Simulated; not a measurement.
Geometry relaxation of MoH₂Cl₅OF

MoH₂Cl₅OF, computed with RKS PBE/def2-SVP.

The input holds or restrains some coordinates. It belongs to a series of runs on one base structure; here: pulled along the bonds that form and break, towards end A. Figures and captions count atoms from 1; the log counts them from 0 in places.

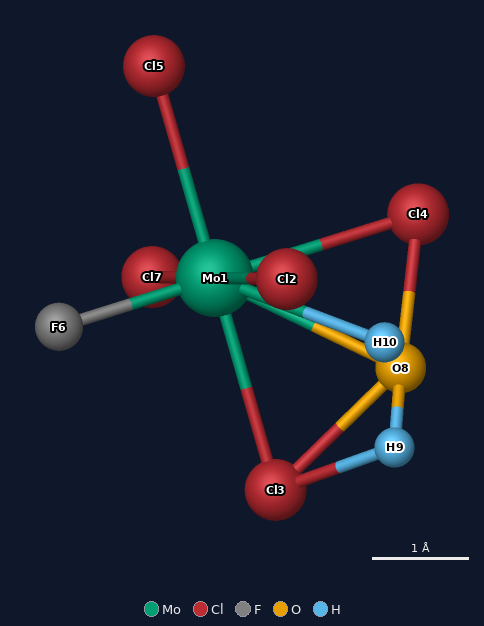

**Figure 1.** The starting structure (ball-and-stick view, seen at a tilt; atoms are numbered from 1 in the order of the input). Sticks mark near contacts.

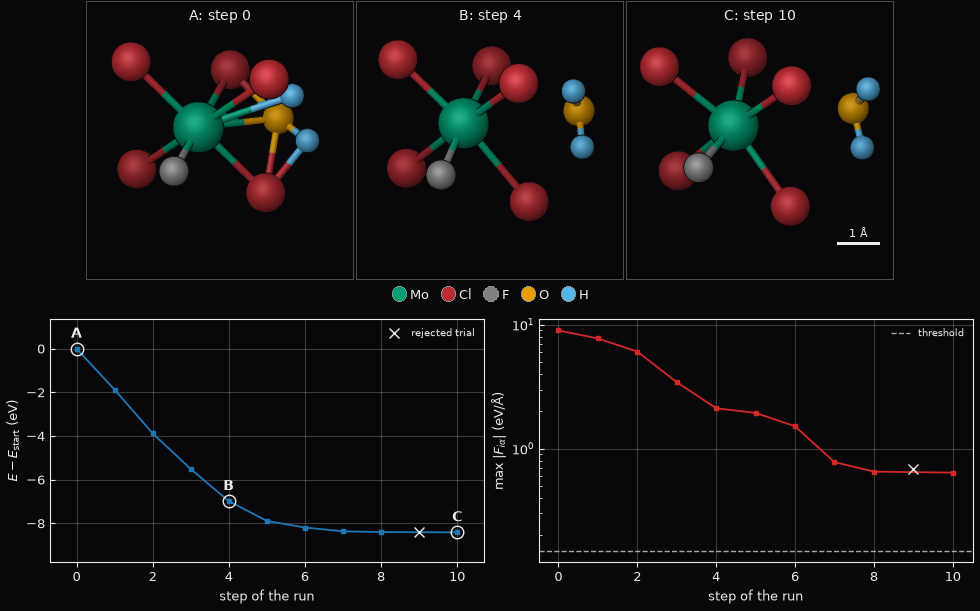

**Figure 2.** Frames of the restrained relaxation (ball-and-stick view, seen at a tilt) above the curves, on which the letters mark them (the first geometry is step 0 here and step 1 in the log).

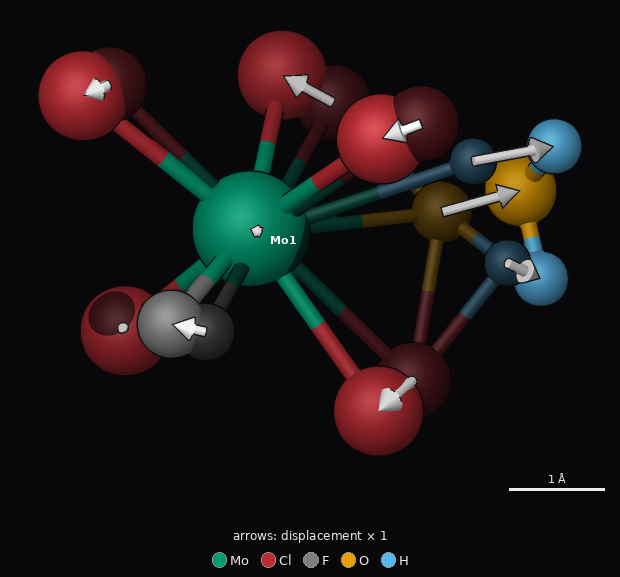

**Figure 3.** Start (faint) and end (solid) with the displacements as white arrows, at true length (ball-and-stick view, seen at a tilt). The two geometries are laid on each other by the best rigid fit. H10 moves most after the best rigid fit: 0.95 Å. Largest moves by element: H 0.95 Å, O 0.87 Å, Cl 0.68 Å, F 0.38 Å, Mo 0.13 Å. Among the contacts that change: Cl4–O8 1.780 → 2.860 Å, Cl3–O8 1.856 → 2.924 Å, Mo1–H10 2.375 → 3.347 Å, Mo1–O8 2.160 → 3.069 Å. New bonds form: O8–H10 (1.33 → 0.99 Å). Bonds break: Cl3–O8 (1.86 → 2.92 Å), Cl4–O8 (1.78 → 2.86 Å), Mo1–O8 (2.16 → 3.07 Å). Among the angles that change: Cl3–Mo1–Cl4 90.0° → 117.5°, Cl3–Mo1–Cl5 180.0° → 159.0°, Cl4–Mo1–F6 180.0° → 160.4°. After 10 geometry steps the energy has fallen by 8.408 eV. Largest force component: 9 eV/Å at the start, 0.64 eV/Å at the end. The line search rejected the trial step at point 9 (counted from 0) and went back. (Atoms are counted from 1 in the order of the input.)

The input that produced these results follows, with the program's output.

Input:
```yaml
crystal:
  periodic: [false, false, false]
  atoms:
    - { symbol: Mo, position_ang: [0.0, 0.0, 0.0] }
    - { symbol: Cl, position_ang: [0.0, 0.0, 2.66] }
    - { symbol: Cl, position_ang: [2.31, 0.0, 0.0] }
    - { symbol: Cl, position_ang: [0.0, 2.31, 0.0] }
    - { symbol: Cl, position_ang: [-2.31, 0.0, 0.0] }
    - { symbol: F, position_ang: [0.0, -1.77, 0.0] }
    - { symbol: Cl, position_ang: [0.0, 0.0, -2.31] }
    - { symbol: O, position_ang: [1.4195, 1.4788, 0.6811] }
    - { symbol: H, position_ang: [2.1501, 1.0257, 1.2113] }
    - { symbol: H, position_ang: [1.0081, 1.0502, 1.8764] }
basis:
  gaussian: { orbitals: def2-SVP }
hamiltonian:
  xc: pbe
relax:
  f_tol: 0.15
  max_steps: 25
  restrain:
    - { distance: [0, 7], at: 3.06, k: 30.0 }
    - { distance: [9, 1], at: 2.57, k: 30.0 }
    - { distance: [0, 1], at: 2.31, k: 30.0 }
    - { distance: [9, 7], at: 1.01, k: 30.0 }
```

Command:
```bash
dft run input.yaml --threads 4 --pin off --max-ram 5120MiB --backend cpu --events-out ev --progress --plain --runs-dir out
```

What the program printed:
```
The last accepted step is kept in [file] (removed where the run ends without a failure and the disk answers)
Engine: dft, aarch64-unknown-linux-gnu
Functional definition: PBE
  parameter kappa = 0.804
  parameter beta = 0.06672455060314922
  exchange = pbe_x(kappa = kappa, mu = beta*pi^2/3)
  correlation = pbe_c(beta = beta)
1685 factors; their error is unknown
mean field evaluation 1: about -69204.7245 eV, gradient 4.9e1 eV
mean field evaluation 2: about -69147.9103 eV, gradient 1.8e2 eV
mean field evaluation 4: about -69195.3677 eV, gradient 6.8e1 eV
mean field evaluation 8: about -69209.9293 eV, gradient 1.2e-1 eV
mean field evaluation 16: about -69196.7367 eV, gradient 5.8e1 eV
mean field evaluation 32: about -69208.5565 eV, gradient 1.0e1 eV
mean field -69209.92937106 eV, -2543.4179922116 hartree, gradient 2.5e-5 eV, S^2 0.000000; 5 other end points of the search recorded, 0 dependent functions left out
the calculation of the forces begins
reference -69209.92944558 eV, -2543.4179949498 hartree; 59, 59 occupied and 100, 100 virtual orbitals, 1685 factors
relax step   1: F+E_penalty+E_count = -69209.92937106 eV  Δ(F+E_penalty+E_count) = +0.000e0 eV  max|allowed force component| = 9.003e0 eV/Å  E_restraint = 28.17576145 eV  max|allowed force component, restraints' pulls added| = 2.325e1 eV/Å  Δτ_max = 0.0000 Å  (228 SCF iters, accepted)
  distance Mo 0 - O 7 = 2.1600 Å
  distance H 9 - Cl 1 = 1.6532 Å
  distance Mo 0 - Cl 1 = 2.6600 Å
  distance H 9 - O 7 = 1.3348 Å
these checks for a lower state are left out or cut short: starts, cluster_reference, orbital_swaps, neighbouring_geometries, increment
1685 factors; their error is unknown
mean field evaluation 64: about -69211.1797 eV, gradient 1.1e1 eV
mean field -69211.80358915 eV, -2543.4868684560 hartree, gradient 2.7e-5 eV, S^2 0.000000; 1 other end points of the search recorded, 0 dependent functions left out
[... from here on the field's lines of each further geometry are left out, up to the last ...]
relax step   2: F+E_penalty+E_count = -69211.80358915 eV  Δ(F+E_penalty+E_count) = -1.874e0 eV  max|allowed force component| = 7.751e0 eV/Å  E_restraint = 12.59193826 eV  max|allowed force component, restraints' pulls added| = 1.745e1 eV/Å  Δτ_max = 0.1917 Å  (119 SCF iters, accepted)
relax step   3: F+E_penalty+E_count = -69213.80623530 eV  Δ(F+E_penalty+E_count) = -2.003e0 eV  max|allowed force component| = 6.080e0 eV/Å  E_restraint = 4.27078166 eV  max|allowed force component, restraints' pulls added| = 9.389e0 eV/Å  Δτ_max = 0.1949 Å  (63 SCF iters, accepted)
relax step   4: F+E_penalty+E_count = -69215.43735933 eV  Δ(F+E_penalty+E_count) = -1.631e0 eV  max|allowed force component| = 3.446e0 eV/Å  E_restraint = 0.94720691 eV  max|allowed force component, restraints' pulls added| = 6.602e0 eV/Å  Δτ_max = 0.1949 Å  (57 SCF iters, accepted)
relax step   5: F+E_penalty+E_count = -69216.90864807 eV  Δ(F+E_penalty+E_count) = -1.471e0 eV  max|allowed force component| = 2.119e0 eV/Å  E_restraint = 0.06194565 eV  max|allowed force component, restraints' pulls added| = 2.370e0 eV/Å  Δτ_max = 0.1949 Å  (56 SCF iters, accepted)
relax step   6: F+E_penalty+E_count = -69217.81129679 eV  Δ(F+E_penalty+E_count) = -9.026e-1 eV  max|allowed force component| = 1.941e0 eV/Å  E_restraint = 0.08471157 eV  max|allowed force component, restraints' pulls added| = 2.729e0 eV/Å  Δτ_max = 0.1942 Å  (53 SCF iters, accepted)
relax step   7: F+E_penalty+E_count = -69218.11651584 eV  Δ(F+E_penalty+E_count) = -3.052e-1 eV  max|allowed force component| = 1.516e0 eV/Å  E_restraint = 0.02918670 eV  max|allowed force component, restraints' pulls added| = 2.300e0 eV/Å  Δτ_max = 0.1950 Å  (49 SCF iters, accepted)
relax step   8: F+E_penalty+E_count = -69218.29192887 eV  Δ(F+E_penalty+E_count) = -1.754e-1 eV  max|allowed force component| = 7.780e-1 eV/Å  E_restraint = 0.00432238 eV  max|allowed force component, restraints' pulls added| = 5.163e-1 eV/Å  Δτ_max = 0.2000 Å  (46 SCF iters, accepted)
relax step   9: F+E_penalty+E_count = -69218.32423539 eV  Δ(F+E_penalty+E_count) = -3.231e-2 eV  max|allowed force component| = 6.525e-1 eV/Å  E_restraint = 0.00652788 eV  max|allowed force component, restraints' pulls added| = 2.339e-1 eV/Å  Δτ_max = 0.1145 Å  (42 SCF iters, accepted)
relax step  10: F+E_penalty+E_count = -69218.32209991 eV  Δ(F+E_penalty+E_count) = +2.135e-3 eV  max|allowed force component| = 6.868e-1 eV/Å  E_restraint = 0.00661330 eV  max|allowed force component, restraints' pulls added| = 2.738e-1 eV/Å  Δτ_max = 0.2000 Å  (42 SCF iters, rejected (line search))
the calculation of the forces begins
reference -69218.33773212 eV, -2543.7269937810 hartree; 59, 59 occupied and 100, 100 virtual orbitals, 1685 factors
relax step  11: F+E_penalty+E_count = -69218.33765663 eV  Δ(F+E_penalty+E_count) = -1.342e-2 eV  max|allowed force component| = 6.399e-1 eV/Å  E_restraint = 0.00721321 eV  max|allowed force component, restraints' pulls added| = 3.590e-2 eV/Å  Δτ_max = 0.0563 Å  (36 SCF iters, accepted)
  distance Mo 0 - O 7 = 3.0687 Å
  distance H 9 - Cl 1 = 2.5704 Å
  distance Mo 0 - Cl 1 = 2.3151 Å
  distance H 9 - O 7 = 0.9905 Å
1685 factors; their error is unknown
mean field evaluation 160: about -69190.0962 eV, gradient 8.3e1 eV
mean field -69218.33765663 eV, -2543.7269910066 hartree, gradient 1.2e-5 eV, S^2 0.000000; 5 other end points of the search recorded, 0 dependent functions left out
the calculation of the forces begins
reference -69218.33773212 eV, -2543.7269937810 hartree; 59, 59 occupied and 100, 100 virtual orbitals, 1685 factors
Total energy: -69218.33773212 eV, -2543.7269937810 hartree
Atom 0 at    -0.117893    -0.044653    -0.029870 Å, force    -0.181629    -0.165480    -0.245176 eV/Å
Atom 1 at    -0.156096    -0.142804     2.282816 Å, force    -0.013827    -0.019612     0.145140 eV/Å
Atom 2 at     2.166751    -0.658787    -0.066740 Å, force    -0.027835    -0.006863    -0.002507 eV/Å
Atom 3 at    -0.613529     2.189366    -0.150514 Å, force    -0.001561    -0.013964     0.000803 eV/Å
Atom 4 at    -2.457265    -0.278374    -0.113973 Å, force     0.006332    -0.000302     0.002345 eV/Å
Atom 5 at    -0.326202    -1.908966    -0.106295 Å, force     0.020268     0.035897     0.005559 eV/Å
Atom 6 at     0.056528    -0.007545    -2.346516 Å, force     0.011731     0.001924    -0.005663 eV/Å
Atom 7 at     1.844895     1.914088     1.284657 Å, force     0.009897     0.059442     0.639906 eV/Å
Atom 8 at     2.586869     1.293053     1.138500 Å, force     0.024830     0.010892     0.012855 eV/Å
Atom 9 at     1.593644     1.739322     2.226736 Å, force     0.151796     0.098066    -0.553262 eV/Å
Dipole moment:     0.294697     0.249370     0.345637 e Å
```

Trajectory as extended XYZ (Å, eV, eV/Å), 11 frames, from step=1 to step=11:
```
10
Properties=species:S:1:pos:R:3:forces:R:3 step=1 energy=-69209.92937
Mo    0.0000    0.0000    0.0000   -1.4343   1.6355  -1.4753
Cl    0.0000    0.0000    2.6600    0.9954   0.9931  -0.9507
Cl    2.3100    0.0000    0.0000    6.5653  -9.0033  -4.2217
Cl    0.0000    2.3100    0.0000   -6.8356   5.3414  -2.9450
Cl   -2.3100    0.0000    0.0000   -0.2598  -0.1794   0.4420
F     0.0000   -1.7700    0.0000   -0.0411  -2.6990   0.4440
Cl    0.0000    0.0000   -2.3100    0.0333   0.0329  -0.2123
O     1.4195    1.4788    0.6811   -0.1802   4.7943   6.0091
H     2.1501    1.0257    1.2113    2.9686  -0.2986   1.7113
H     1.0081    1.0502    1.8764   -1.8117  -0.6170   1.1987
10
Properties=species:S:1:pos:R:3:forces:R:3 step=2 energy=-69211.80359
Mo   -0.1067   -0.0758    0.0260    1.4531   3.8582  -0.5396
Cl   -0.1065   -0.1111    2.6267    0.5543   0.5497  -1.2435
Cl    2.3394   -0.0504   -0.0181    2.9675  -6.5163  -3.2557
Cl   -0.0421    2.3417   -0.0088   -5.4034   2.6995  -2.7665
Cl   -2.3285   -0.0036    0.0060   -1.0507  -0.2057   0.2873
F    -0.0021   -1.8216    0.0056   -0.0271  -3.3144   0.2229
Cl   -0.0011   -0.0006   -2.3086   -0.1740  -0.1303   0.0962
O     1.5173    1.6175    0.7702   -0.0690   2.2101   7.7513
H     2.1971    1.0239    1.2391    3.0201  -0.3572   0.1306
H     1.1110    1.1747    1.7806   -1.2708   1.2065  -0.6832
10
Properties=species:S:1:pos:R:3:forces:R:3 step=3 energy=-69213.80623
Mo   -0.1731   -0.1257    0.0633    2.4467   4.3341  -0.3870
Cl   -0.1983   -0.2081    2.5810    0.2547   0.2576  -1.3064
Cl    2.3514   -0.1090   -0.0508    0.7669  -4.2856  -2.2792
Cl   -0.0896    2.3552   -0.0399   -3.7141   0.5454  -2.0935
Cl   -2.3450   -0.0064    0.0084   -1.7396  -0.1347   0.0907
F    -0.0020   -1.8624    0.0064    0.1074  -3.2930   0.0106
Cl   -0.0052   -0.0038   -2.3024   -0.3029  -0.2997   0.4555
O     1.6023    1.7353    0.9001    1.6881   1.0908   6.0798
H     2.2416    1.0130    1.2331    2.4075   0.1996  -1.1456
H     1.1955    1.3066    1.7197   -1.9145   1.5856   0.5752
10
Properties=species:S:1:pos:R:3:forces:R:3 step=4 energy=-69215.43736
Mo   -0.2023   -0.1437    0.0933    2.3101   3.4456  -0.9140
Cl   -0.2713   -0.2896    2.5131    0.2885   0.3134  -0.9436
Cl    2.3447   -0.1736   -0.0883   -0.2774  -2.5426  -1.2552
Cl   -0.1402    2.3453   -0.0737   -2.0840  -0.7359  -1.0719
Cl   -2.3748   -0.0086    0.0084   -1.7178  -0.2203  -0.0101
F    -0.0006   -1.9042    0.0051   -0.0309  -2.1727  -0.1233
Cl   -0.0139   -0.0136   -2.2891   -0.3254  -0.3895   0.6325
O     1.7142    1.8432    1.0177    2.8153   0.4506   3.0136
H     2.2896    1.0130    1.2046    1.3945   1.0368  -1.2891
H     1.2322    1.4266    1.7277   -2.3729   0.8148   1.9611
10
Properties=species:S:1:pos:R:3:forces:R:3 step=5 energy=-69216.90865
Mo   -0.1901   -0.1169    0.0912    1.3760   1.9689  -1.3445
Cl   -0.3184   -0.3509    2.4258    0.3868   0.3885  -0.3026
Cl    2.3188   -0.2620   -0.1204   -0.6018  -1.2313  -0.4968
Cl   -0.2022    2.3008   -0.0982   -0.7904  -1.1032  -0.2824
Cl   -2.4100   -0.0274    0.0069   -1.0723  -0.3815  -0.0764
F    -0.0185   -1.9278   -0.0032   -0.2901  -0.8957  -0.1613
Cl   -0.0316   -0.0383   -2.2733   -0.2814  -0.3647   0.4216
O     1.8424    1.9331    1.1339    1.8648  -1.0705   2.1193
H     2.3539    1.0313    1.1653    0.2819   1.8021  -0.6795
H     1.2333    1.5528    1.7909   -0.8735   0.8874   0.8026
10
Properties=species:S:1:pos:R:3:forces:R:3 step=6 energy=-69217.81130
Mo   -0.1420   -0.0601    0.0438    0.4903   0.2865  -0.9730
Cl   -0.2918   -0.3412    2.3438    0.3815   0.3612   0.0814
Cl    2.2959   -0.3755   -0.1170   -0.5885  -0.5377  -0.2555
Cl   -0.2782    2.2569   -0.1058   -0.3008  -0.5523  -0.1863
Cl   -2.4201   -0.1094   -0.0177   -0.4631  -0.2473  -0.0681
F    -0.1273   -1.9224   -0.0492   -0.1816  -0.0722  -0.0659
Cl   -0.0738   -0.0939   -2.2925   -0.0676  -0.0993   0.1229
O     1.9097    1.9781    1.2393    1.0960  -1.5548   1.2881
H     2.4318    1.0856    1.1390   -0.6798   1.9413   0.0893
H     1.2735    1.6765    1.9351    0.3134   0.4745  -0.0329
10
Properties=species:S:1:pos:R:3:forces:R:3 step=7 energy=-69218.11652
Mo   -0.1065   -0.0209    0.0132    0.1740  -0.2337  -0.5493
Cl   -0.2468   -0.2833    2.3167    0.3015   0.2962   0.1130
Cl    2.2646   -0.4780   -0.1320   -0.3495  -0.1691  -0.0736
Cl   -0.3860    2.2455   -0.1734   -0.2109  -0.1162  -0.1021
Cl   -2.4220   -0.1693   -0.0411   -0.1114  -0.1361  -0.0086
F    -0.1783   -1.8988   -0.0685   -0.1646   0.1137  -0.0055
Cl   -0.0718   -0.1018   -2.3064    0.0169  -0.0221  -0.1082
O     1.9008    1.9714    1.2877    0.2993  -1.5164   1.2022
H     2.4518    1.1265    1.1213   -0.7003   1.4030   0.3239
H     1.3719    1.7034    2.1012    0.7450   0.3806  -0.7918
10
Properties=species:S:1:pos:R:3:forces:R:3 step=8 energy=-69218.29193
Mo   -0.0909    0.0046   -0.0271   -0.1747  -0.4611  -0.3547
Cl   -0.1956   -0.1799    2.2822    0.1802   0.1620   0.1693
Cl    2.2248   -0.5745   -0.1187   -0.1972   0.0355  -0.0239
Cl   -0.5749    2.2354   -0.2256    0.0978  -0.0820   0.0562
Cl   -2.4270   -0.2521   -0.0558    0.0009   0.0160  -0.0534
F    -0.2474   -1.8741   -0.0797   -0.0072   0.1559  -0.0287
Cl   -0.0260   -0.0779   -2.3565    0.0555   0.0446   0.0745
O     1.8843    1.9253    1.3172   -0.0426  -0.4900   0.7780
H     2.5031    1.1665    1.1570   -0.2352   0.4365   0.1076
H     1.5274    1.7213    2.2258    0.3224   0.1827  -0.7249
10
Properties=species:S:1:pos:R:3:forces:R:3 step=9 energy=-69218.32423
Mo   -0.1247   -0.0472   -0.0182   -0.0430   0.1206  -0.3678
Cl   -0.1333   -0.1489    2.2944   -0.0439  -0.0346   0.1082
Cl    2.1677   -0.6176   -0.1050    0.0798  -0.0845   0.1005
Cl   -0.6127    2.1809   -0.1917    0.0418   0.0896   0.0934
Cl   -2.4580   -0.2542   -0.1087   -0.0694  -0.1137   0.0287
F    -0.3206   -1.9022   -0.0994   -0.0582  -0.1625   0.0217
Cl    0.0728   -0.0236   -2.3359   -0.0846  -0.0334  -0.0961
O     1.8356    1.9072    1.3007    0.0138   0.0897   0.6525
H     2.5477    1.2561    1.1328    0.0123   0.0371   0.0312
H     1.6032    1.7442    2.2499    0.1515   0.0917  -0.5723
10
Properties=species:S:1:pos:R:3:forces:R:3 step=10 energy=-69218.32210 accepted=F
Mo   -0.1277   -0.0405   -0.0477   -0.1320  -0.4281  -0.1204
Cl   -0.1627   -0.1338    2.2645   -0.0197  -0.0198   0.2020
Cl    2.1438   -0.7191   -0.0300   -0.1235   0.0838  -0.0930
Cl   -0.6488    2.1893   -0.0958   -0.0125  -0.0377  -0.1015
Cl   -2.4739   -0.3218   -0.1155    0.0747   0.1828  -0.0306
F    -0.3494   -1.9007   -0.1366    0.0574  -0.0823   0.0148
Cl    0.0545    0.0063   -2.3612    0.0398   0.1184   0.0811
O     1.8727    1.8950    1.2438    0.2230  -0.0540   0.6868
H     2.6970    1.3580    1.2183   -0.2298   0.1309  -0.0753
H     1.5721    1.7620    2.1790    0.1226   0.1060  -0.5638
10
Properties=species:S:1:pos:R:3:forces:R:3 step=11 energy=-69218.33766
Mo   -0.1179   -0.0447   -0.0299   -0.1816  -0.1655  -0.2452
Cl   -0.1561   -0.1428    2.2828   -0.0138  -0.0196   0.1451
Cl    2.1668   -0.6588   -0.0667   -0.0278  -0.0069  -0.0025
Cl   -0.6135    2.1894   -0.1505   -0.0016  -0.0140   0.0008
Cl   -2.4573   -0.2784   -0.1140    0.0063  -0.0003   0.0023
F    -0.3262   -1.9090   -0.1063    0.0203   0.0359   0.0056
Cl    0.0565   -0.0075   -2.3465    0.0117   0.0019  -0.0057
O     1.8449    1.9141    1.2847    0.0099   0.0594   0.6399
H     2.5869    1.2931    1.1385    0.0248   0.0109   0.0129
H     1.5936    1.7393    2.2267    0.1518   0.0981  -0.5533
```

Key numbers:

- outcome: converged under the restraints of the input
- total energy: −69218.3377 eV
- mean-field energy: −69218.3377 eV
- largest force (length of the vector) at the end, held atoms and coordinates included: 0.643 eV/Å
- hardware: 4 threads of Arm Neoverse V2, 24 GiB of memory available, shared host
- wall time: 50 s (CPU time 3.2 min)
- peak memory: 0.3 GiB

The run takes a singlet; with an open-shell metal another spin state may lie lower.
